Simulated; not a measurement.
# Single-point calculation of CmSe2 (part 1 of 2)

CmSe2 (P4/nmm, 6 atoms in the cell), computed with DFT LDA+U, scalar-relativistic, plane waves, PAW, Ueff = 5 eV on Cm atom 1 f; Ueff = 5 eV on Cm atom 2 f, spin-polarised.

The structure was built on a prototype by a generator; it need not be a known phase. It belongs to a series of runs on one base structure; here: random orbitals: random, high filling. Figures and captions count atoms from 1; the log counts them from 0 in places.

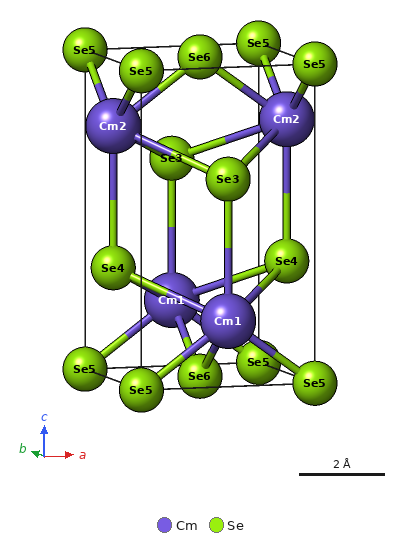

Fig. 1: The input geometry (ball-and-stick view of the cell of the calculation, seen slightly off an axis; atoms are numbered from 1 in the order of the input).

**Input**
```yaml
crystal:
  lattice:
    - [4.3024139615, 0.0, 0.0]
    - [0.0, 4.3024139615, 0.0]
    - [0.0, 0.0, 7.5852290926]
  atoms:
    - { symbol: Cm, position: [0.5, 0.0, 0.2058], spin: 6.0 }
    - { symbol: Cm, position: [0.0, 0.5, 0.7942], spin: 6.0 }
    - { symbol: Se, position: [0.5, 0.0, 0.6497] }
    - { symbol: Se, position: [0.0, 0.5, 0.3503] }
    - { symbol: Se, position: [0.0, 0.0, 0.0] }
    - { symbol: Se, position: [0.5, 0.5, 0.0] }
basis:
  ecutwfc: 420
  ecutrho_ratio: 4
kpoints:
  mp_grid: { grid: [5, 5, 3] }
hamiltonian:
  xc: lda
  hubbard:
    sites:
      - { site: 0, l: f, u_eff: 5.0, starting_ns: [{ spin: up, occupation_matrix: s0up }, { spin: down, occupation_matrix: s0down }] }
      - { site: 1, l: f, u_eff: 5.0, starting_ns: [{ spin: up, occupation_matrix: s1up }, { spin: down, occupation_matrix: s1down }] }
    occupation_matrices:
      s0up:
        matrix:
          - [0.93611, 0.03924, -0.06778, 0.0874, 0.01427, -0.10168, 0.08205]
          - [0.03924, 0.92456, 0.07849, -0.10121, -0.01652, 0.11773, -0.09501]
          - [-0.06778, 0.07849, 0.83443, 0.17481, 0.02854, -0.20335, 0.16411]
          - [0.0874, -0.10121, 0.17481, 0.74459, -0.0368, 0.26221, -0.21161]
          - [0.01427, -0.01652, 0.02854, -0.0368, 0.96399, 0.04281, -0.03455]
          - [-0.10168, 0.11773, -0.20335, 0.26221, 0.04281, 0.66497, 0.24616]
          - [0.08205, -0.09501, 0.16411, -0.21161, -0.03455, 0.24616, 0.77134]
      s0down:
        matrix:
          - [0.02, 0.0, 0.0, 0.0, 0.0, 0.0, 0.0]
          - [0.0, 0.02, 0.0, 0.0, 0.0, 0.0, 0.0]
          - [0.0, 0.0, 0.02, 0.0, 0.0, 0.0, 0.0]
          - [0.0, 0.0, 0.0, 0.02, 0.0, 0.0, 0.0]
          - [0.0, 0.0, 0.0, 0.0, 0.02, 0.0, 0.0]
          - [0.0, 0.0, 0.0, 0.0, 0.0, 0.02, 0.0]
          - [0.0, 0.0, 0.0, 0.0, 0.0, 0.0, 0.02]
      s1up:
        matrix:
          - [0.93611, 0.03924, -0.06778, 0.0874, 0.01427, -0.10168, 0.08205]
          - [0.03924, 0.92456, 0.07849, -0.10121, -0.01652, 0.11773, -0.09501]
          - [-0.06778, 0.07849, 0.83443, 0.17481, 0.02854, -0.20335, 0.16411]
          - [0.0874, -0.10121, 0.17481, 0.74459, -0.0368, 0.26221, -0.21161]
          - [0.01427, -0.01652, 0.02854, -0.0368, 0.96399, 0.04281, -0.03455]
          - [-0.10168, 0.11773, -0.20335, 0.26221, 0.04281, 0.66497, 0.24616]
          - [0.08205, -0.09501, 0.16411, -0.21161, -0.03455, 0.24616, 0.77134]
      s1down:
        matrix:
          - [0.02, 0.0, 0.0, 0.0, 0.0, 0.0, 0.0]
          - [0.0, 0.02, 0.0, 0.0, 0.0, 0.0, 0.0]
          - [0.0, 0.0, 0.02, 0.0, 0.0, 0.0, 0.0]
          - [0.0, 0.0, 0.0, 0.02, 0.0, 0.0, 0.0]
          - [0.0, 0.0, 0.0, 0.0, 0.02, 0.0, 0.0]
          - [0.0, 0.0, 0.0, 0.0, 0.0, 0.02, 0.0]
          - [0.0, 0.0, 0.0, 0.0, 0.0, 0.0, 0.02]
    ns_hold: { iters: 12 }
scf:
  occupations: { method: gaussian, width: 0.05 }
  lower_state_search: "off"
  max_iter: 150
output:
  forces: true
  stress: true
  eigenvalues: true
  populations: true
  hubbard: { sites: [{ site: 0, l: f }, { site: 1, l: f }] }
  write_density: true
  write_potential: true
  elf: true
  volumetric_format: npy
magnetization:
  spin_polarized: true
```

Command:
```bash
dft run input.yaml --threads 4 --pin off --max-ram 6144MiB --backend cpu --events-out ev --progress --plain --runs-dir out
```

**The program's output**
```
Warning: crystal.symmetry: narrowed to the stabiliser of the occupation matrices — unitary ops 16 → 2; lowered by the specified shells (site 0, l: f), (site 1, l: f); largest admitted image defect 4.4e-16, smallest excluded 3.0e-1 — at a splitting's scale: the group the occupation matrices' own texture admits
Cm: projections on atomic orbitals take those of the free atom [Xe 4f14 5d10] 5f7 6s2 6p6 6d1 7s2, of charge +0.00 (hamiltonian.pseudopotentials.projection_atoms); the dataset's partial waves leave at most 1.5e-4 of an orbital's norm unspanned inside its sphere
Se: projections on atomic orbitals take those of the free atom [Ar] 3d10 4s2 4p4, of charge +0.00 (hamiltonian.pseudopotentials.projection_atoms); the dataset's partial waves leave at most 2.3e-6 of an orbital's norm unspanned inside its sphere
Engine: dft, aarch64-unknown-linux-gnu
Pseudopotentials: kind: paw
Pseudopotential: Cm, paw, valence charge 18, recommended cutoff 420 eV (normal), Cm.paw
Pseudopotential: Se, paw, valence charge 16, recommended cutoff 420 eV (normal), Se.paw
Functional definition: SPW92
  exchange = slater_x
  correlation = pw_c
Crystal: 6 atoms, lattice volume = 140.408 Å³
Basis set: ecut = 420 eV, 2729 PW (Γ)
Bands: 68, of which v1, the nominal top of the filled ones, is band 50 counted from 1 (49 counted from 0)
Symmetry: 2 space group operations
k-points: 38 of 75
Non-local potential: Cm, projectors of the file, l = 0: 3, l = 1: 2, l = 2: 2, l = 3: 3
Non-local potential: Se, projectors of the file, l = 0: 2, l = 1: 2, l = 2: 3, l = 3: 1
PAW form: soft (Blöchl's): semilocal exchange-correlation on the pseudo side does not see the compensation charge
PAW frozen core: Cm, regenerated for the run's functional, and the local potential with it (the file was generated under x = pbe(κ = 0.804, μ = 0.2195149727645171), c = pbe(β = 0.06672455060314922))
PAW frozen core: Se, regenerated for the run's functional, and the local potential with it (the file was generated under x = pbe(κ = 0.804, μ = 0.2195149727645171), c = pbe(β = 0.06672455060314922))
PAW one-centre angular grid: Cm, 590 points (default); XC on 64 Gauss nodes
PAW one-centre angular grid: Se, 590 points (default); XC on 64 Gauss nodes
Initial density: superposition of atomic densities (chi_scale 0.1, normalization cell, long waves kept (reshape's long-wave potential 0.03 eV rms))
Starting moments: Σ|m| = 12 μB on 2 of 6 sites
Initial wavefunctions: pseudopotential atomic-orbital guess
Functional: x = slater, c = lda
SCF iter   1: F=—  HF=-53104.660377 eV  |F-HF|=—  |Δ(HF+E_count)|=         —  Δρ=1.61e-1 (↑1.57e-1 ↓1.61e-1)  dr2=2.41e2  dr2_m=1.62e0  M=8.133 μB ∫|m|=8.141 μB  β_m=0.30  ethr=3.10e-3  ⟨swp⟩=5.5  Hψ=18034  notcnv=0  defer=33
preconditioner: auto → Kerker (q_TF=auto, 2.578 Å⁻¹)  [metal: Δε(μ)=0.005 eV  Ē_g=11.689 eV  σ=0.050 eV  W_gap=0.05  n_scr=38 (ndim 8)  ℏωp=23.5 eV  f_vac=0.008  D(μ)=37.33/eV (n_scr^D=796)]
spin=Collinear: Kerker preconditioning applied to the charge; magnetization (m = ρ↑ − ρ↓) channel mixes plain (no charge-response kernel on spin).
SCF iter   2: F=—  HF=-53098.581148 eV  |F-HF|=—  |Δ(HF+E_count)|=    6.08e0  Δρ=1.60e-1 (↑4.02e-2 ↓1.60e-1)  dr2=2.81e1  dr2_m=9.98e0  M=12.000 μB ∫|m|=12.431 μB  β_m=1.00  ethr=3.10e-3  ⟨swp⟩=4.0  Hψ=12753  notcnv=0  defer=541
preconditioner: auto → Resta (q_TF=auto, 2.578 Å⁻¹)  ε∞=4.8  [insulator: Δε(μ)=0.679 eV  Ē_g=12.092 eV  σ=0.050 eV  W_gap=1.00  n_scr=38 (ndim 8)  ℏωp=23.5 eV  f_vac=0.002  D(μ)=0.00/eV (n_scr^D=0)  ε∞_Penn≈4.8]
spin=Collinear: Resta preconditioning applied to the charge; magnetization (m = ρ↑ − ρ↓) channel mixes plain (no charge-response kernel on spin).
SCF iter   3: F=—  HF=-53091.530727 eV  |F-HF|=—  |Δ(HF+E_count)|=    7.05e0  Δρ=6.25e-2 (↑2.04e-2 ↓6.25e-2)  dr2=6.25e0  dr2_m=7.90e-1  M=12.474 μB ∫|m|=13.322 μB  β_m=1.00  ethr=3.10e-3  ⟨swp⟩=3.0  Hψ=11378  notcnv=0  defer=520
SCF iter   4: F=—  HF=-53093.439304 eV  |F-HF|=—  |Δ(HF+E_count)|=    1.91e0  Δρ=3.82e-2 (↑3.82e-2 ↓1.65e-2)  dr2=1.75e0  dr2_m=8.59e-1  M=13.163 μB ∫|m|=14.350 μB  β_m=1.00  ethr=3.10e-3  ⟨swp⟩=2.8  Hψ=10484  notcnv=0  defer=506
SCF iter   5: F=—  HF=-53094.241009 eV  |F-HF|=—  |Δ(HF+E_count)|=   8.02e-1  Δρ=4.67e-3 (↑2.58e-3 ↓4.67e-3)  dr2=3.60e-2  dr2_m=6.04e-3  M=12.919 μB ∫|m|=14.255 μB  β_m=1.00  ethr=1.75e-3  ⟨swp⟩=2.8  Hψ=7719  notcnv=0  defer=504
SCF iter   6: F=—  HF=-53095.343037 eV  |F-HF|=—  |Δ(HF+E_count)|=    1.10e0  Δρ=2.42e-3 (↑2.42e-3 ↓1.56e-3)  dr2=9.18e-3  dr2_m=2.31e-3  M=12.947 μB ∫|m|=14.339 μB  β_m=0.30  ethr=3.60e-5  ⟨swp⟩=2.1  Hψ=9413  notcnv=0  defer=504
Mixer restart at iter 6: flushing history
spin-set hold released at iteration 6 (site moments contracting): the magnetisation degrees of freedom join the quasi-Newton model from the next iteration; the mixer history was flushed
SCF iter   7: F=—  HF=-53095.923131 eV  |F-HF|=—  |Δ(HF+E_count)|=   5.80e-1  Δρ=2.26e-3 (↑2.26e-3 ↓1.16e-3)  dr2=6.59e-3  dr2_m=2.00e-3  M=12.961 μB ∫|m|=14.361 μB  β_m=0.65  ethr=9.18e-6  ⟨swp⟩=2.2  Hψ=9129  notcnv=0  defer=504
SCF iter   8: F=—  HF=-53096.489273 eV  |F-HF|=—  |Δ(HF+E_count)|=   5.66e-1  Δρ=2.06e-3 (↑2.06e-3 ↓5.23e-4)  dr2=1.04e-2  dr2_m=1.12e-3  M=12.940 μB ∫|m|=14.368 μB  β_m=0.52  ethr=6.59e-6  ⟨swp⟩=3.3  Hψ=12002  notcnv=0  defer=504
SCF iter   9: F=—  HF=-53096.487757 eV  |F-HF|=—  |Δ(HF+E_count)|=   1.52e-3  Δρ=6.96e-4 (↑6.96e-4 ↓2.17e-4)  dr2=1.03e-3  dr2_m=1.64e-4  M=12.978 μB ∫|m|=14.401 μB  β_m=0.51  ethr=6.59e-6  ⟨swp⟩=2.3  Hψ=7831  notcnv=0  defer=464
SCF iter  10: F=—  HF=-53096.487706 eV  |F-HF|=—  |Δ(HF+E_count)|=   5.12e-5  Δρ=2.07e-4 (↑2.07e-4 ↓1.23e-4)  dr2=9.36e-5  dr2_m=1.84e-5  M=12.969 μB ∫|m|=14.398 μB  β_m=0.67  ethr=1.03e-6  ⟨swp⟩=1.2  Hψ=4815  notcnv=0  defer=458
SCF iter  11: F=—  HF=-53096.487714 eV  |F-HF|=—  |Δ(HF+E_count)|=   8.49e-6  Δρ=6.36e-5 (↑6.36e-5 ↓5.54e-5)  dr2=3.21e-5  dr2_m=9.57e-7  M=12.967 μB ∫|m|=14.397 μB  β_m=0.68  ethr=9.36e-8  ⟨swp⟩=2.1  Hψ=6762  notcnv=0  defer=452
SCF iter  12: F=—  HF=-53096.487714 eV  |F-HF|=—  |Δ(HF+E_count)|=   2.04e-7  Δρ=5.51e-5 (↑5.51e-5 ↓2.38e-5)  dr2=8.28e-6  dr2_m=7.46e-7  M=12.965 μB ∫|m|=14.398 μB  β_m=0.84  ethr=3.21e-8  ⟨swp⟩=2.1  Hψ=6242  notcnv=0  defer=450
SCF iter  13: F=—  HF=-53096.487714 eV  |F-HF|=—  |Δ(HF+E_count)|=   3.33e-7  Δρ=1.72e-5 (↑1.72e-5 ↓3.51e-6)  dr2=7.43e-7  dr2_m=8.09e-8  M=12.966 μB ∫|m|=14.399 μB  β_m=0.84  ethr=8.28e-9  ⟨swp⟩=2.2  Hψ=7181  notcnv=0  defer=447
Mixer restart at iter 13: flushing history
SCF iter  14: F=—  HF=-53096.488872 eV  |F-HF|=—  |Δ(HF+E_count)|=         —  Δρ=4.77e-5 (↑4.77e-5 ↓2.43e-5)  dr2=8.31e-6  dr2_m=5.57e-7  M=12.965 μB ∫|m|=14.398 μB  β_m=0.84  ethr=7.43e-10  ⟨swp⟩=2.0  Hψ=8547  notcnv=0  defer=447
SCF iter  15: F=—  HF=-53100.790853 eV  |F-HF|=—  |Δ(HF+E_count)|=    4.30e0  Δρ=1.19e-2 (↑1.19e-2 ↓1.74e-3)  dr2=2.91e-1  dr2_m=4.51e-2  M=13.247 μB ∫|m|=14.637 μB  β_m=0.09  ethr=7.43e-10  ⟨swp⟩=5.0  Hψ=12946  notcnv=0  defer=447
SCF iter  16: F=—  HF=-53100.831477 eV  |F-HF|=—  |Δ(HF+E_count)|=   4.06e-2  Δρ=9.96e-3 (↑9.96e-3 ↓1.36e-3)  dr2=1.87e-1  dr2_m=3.33e-2  M=13.243 μB ∫|m|=14.642 μB  β_m=0.16  ethr=7.43e-10  ⟨swp⟩=4.5  Hψ=16211  notcnv=0  defer=426
SCF iter  17: F=—  HF=-53100.844690 eV  |F-HF|=—  |Δ(HF+E_count)|=   1.32e-2  Δρ=5.70e-3 (↑5.70e-3 ↓8.93e-4)  dr2=5.16e-2  dr2_m=1.22e-2  M=13.247 μB ∫|m|=14.648 μB  β_m=0.18  ethr=7.43e-10  ⟨swp⟩=5.0  Hψ=18566  notcnv=0  defer=426
SCF iter  18: F=—  HF=-53100.938648 eV  |F-HF|=—  |Δ(HF+E_count)|=   9.40e-2  Δρ=2.96e-3 (↑2.96e-3 ↓1.40e-3)  dr2=1.58e-2  dr2_m=4.39e-3  M=13.277 μB ∫|m|=14.638 μB  β_m=0.59  ethr=7.43e-10  ⟨swp⟩=5.0  Hψ=17504  notcnv=0  defer=426
SCF iter  19: F=—  HF=-53101.042178 eV  |F-HF|=—  |Δ(HF+E_count)|=   1.04e-1  Δρ=3.01e-3 (↑3.01e-3 ↓1.22e-3)  dr2=3.91e-2  dr2_m=2.58e-3  M=13.309 μB ∫|m|=14.644 μB  β_m=0.58  ethr=7.43e-10  ⟨swp⟩=5.4  Hψ=20338  notcnv=0  defer=422
SCF iter  20: F=—  HF=-53101.042262 eV  |F-HF|=—  |Δ(HF+E_count)|=   8.41e-5  Δρ=1.06e-3 (↑1.06e-3 ↓2.22e-4)  dr2=2.07e-3  dr2_m=3.13e-4  M=13.286 μB ∫|m|=14.651 μB  β_m=0.60  ethr=7.43e-10  ⟨swp⟩=4.5  Hψ=15703  notcnv=0  defer=421
SCF iter  21: F=—  HF=-53101.042322 eV  |F-HF|=—  |Δ(HF+E_count)|=   5.99e-5  Δρ=2.29e-4 (↑2.29e-4 ↓1.44e-4)  dr2=1.03e-4  dr2_m=2.00e-5  M=13.291 μB ∫|m|=14.647 μB  β_m=0.80  ethr=7.43e-10  ⟨swp⟩=4.2  Hψ=14572  notcnv=0  defer=421
SCF iter  22: F=—  HF=-53101.042355 eV  |F-HF|=—  |Δ(HF+E_count)|=   3.23e-5  Δρ=1.10e-4 (↑1.10e-4 ↓5.41e-5)  dr2=1.91e-5  dr2_m=6.17e-6  M=13.300 μB ∫|m|=14.641 μB  β_m=0.84  ethr=7.43e-10  ⟨swp⟩=3.0  Hψ=10877  notcnv=0  defer=421
SCF iter  23: F=—  HF=-53101.042358 eV  |F-HF|=—  |Δ(HF+E_count)|=   2.93e-6  Δρ=3.05e-5 (↑3.05e-5 ↓3.03e-5)  dr2=3.88e-6  dr2_m=7.78e-7  M=13.303 μB ∫|m|=14.639 μB  β_m=0.82  ethr=7.43e-10  ⟨swp⟩=2.8  Hψ=10027  notcnv=0  defer=421
SCF iter  24: F=—  HF=-53101.042357 eV  |F-HF|=—  |Δ(HF+E_count)|=   1.97e-7  Δρ=1.23e-5 (↑1.19e-5 ↓1.23e-5)  dr2=2.58e-7  dr2_m=1.53e-7  M=13.304 μB ∫|m|=14.638 μB  β_m=0.91  ethr=7.43e-10  ⟨swp⟩=2.0  Hψ=8492  notcnv=0  defer=421
SCF iter  25: F=-53101.042357 eV  HF=-53101.042357 eV  |F-HF|=1.27e-8  |Δ(HF+E_count)|=   1.73e-7  Δρ=1.70e-6 (↑1.70e-6 ↓1.52e-6)  dr2=1.20e-8  dr2_m=2.66e-9  M=13.305 μB ∫|m|=14.637 μB  ethr=1.00e-10  ⟨swp⟩=12.4  Hψ=36267  notcnv=0
WARN: hamiltonian.hubbard: on 2 of 4 specified blocks the occupation matrix of this SCF's result fails the test of the specified filling. At site 0 ↑ (sites count from 0 in the list of atoms of the cell that this SCF solves) the least filled combination of the orbitals specified full has occupation 0.989, and the fullest combination of the orbitals specified empty has occupation 0.995; the filling counts as kept where the first is at least 0.75 and exceeds the second by more than 0.25. The same holds at site 1 ↑. The state of this SCF's result may not hold the specified filling, though these bounds can also misjudge a state that does. This warning does not say which state is lower in energy, or whether the specified filling is a self-consistent state at all; see hamiltonian.hubbard.sites[].starting_ns, Limitations, and scf.initial_density.shell_occupations in the input reference
SCF 1 converged in 25 iterations: F = -53101.042357 eV  dr2 = 1.20e-8
  greatest PAW one-centre occupation: 1.000 electrons in one spin orbital (limit 2), on the Se atom at site 5 (counted from 0), in its partial waves of l = 2
SCF converged after 25 iterations
Magnetization: 13.3048 μB (56.6524 up, 43.3476 down)
Absolute magnetization: 14.6046 μB (∫|ρ↑−ρ↓|, with the PAW one-centre terms)
Spin contamination: 0.6090 ħ² per cell (⟨S²⟩ above its minimum at these occupations)
Per-site moments (μB) at R_I (Å): [(6.602369064362414, 1.0963919293061044), (6.6023690643624136, 1.0963919293061042), (-0.1639056417316275, 1.3338965981614757), (-0.16390564173162894, 1.3338965981614759), (-0.1308414001707895, 1.0963919293061042), (-0.13084140017078985, 1.0963919293061042)]
Free energy (F): -53101.042357 eV
Harris-Foulkes:  -53101.042357 eV  (|F-HF|=1.27e-8)
Internal energy: -53101.035170 eV  (E = F + TS)
E sigma→0 (E₀):  -53101.038764 eV
Entropy (-TS):   -0.007187 eV (-1.198 meV/atom)
Fermi energy:    11.992641 eV
```

Timing: the run behind this (6 atoms in its input) took 44 s of wall time on 4 threads of Arm Neoverse V1, with a peak memory of 1 GiB. The host was shared, and the program was a development build.
